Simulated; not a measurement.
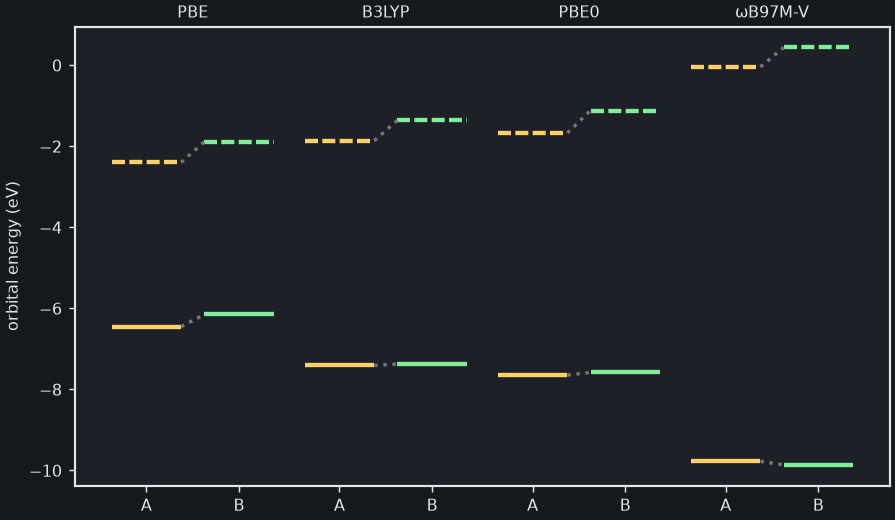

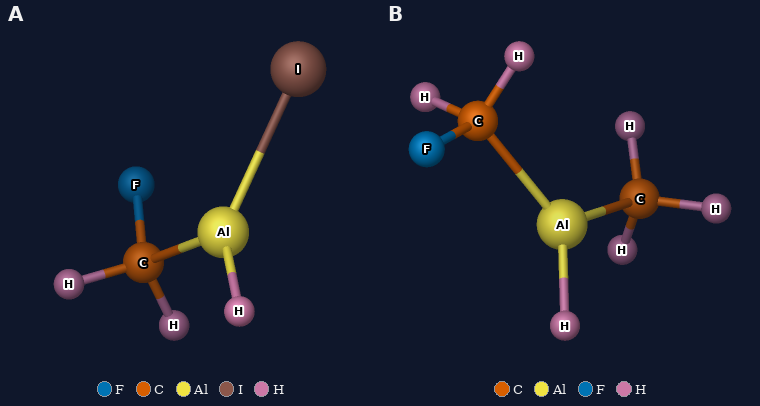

One change: A, CH₃AlFI (SMILES F[CH2][AlH][I]), becomes B, C₂H₆AlF (SMILES [CH3][AlH][CH2]F). I on Al is replaced by CH₃. HOMO (solid) and LUMO (dashed) computed in def2-TZVPP at PBE0-D4/def2-TZVP geometries, both minima by their frequencies, gas phase. Empty levels above zero depend strongly on the basis.

Question: What does the change do to HOMO and LUMO?

Answer: PBE: the HOMO rises by 0.30 eV, the LUMO rises by 0.51 eV, and the separation goes from 4.05 to 4.26 eV. B3LYP: the HOMO rises by 0.03 eV, the LUMO rises by 0.50 eV, and the separation goes from 5.55 to 6.01 eV. PBE0: the HOMO rises by 0.07 eV, the LUMO rises by 0.55 eV, and the separation goes from 5.97 to 6.46 eV. ωB97M-V: the HOMO falls by 0.09 eV, the LUMO rises by 0.48 eV, and the separation goes from 9.73 to 10.30 eV.

Question: Do the functionals agree on the effect?

Answer: Not on every direction; the HOMO shift lies between −0.09 and 0.30 eV and the LUMO shift between 0.48 and 0.55 eV, while the separations themselves differ by up to 6.0 eV between functionals.

Known limits of this run: core potentials past krypton; spin-orbit coupling is left out, and with I it can shift these values; one conformer of each flexible molecule.
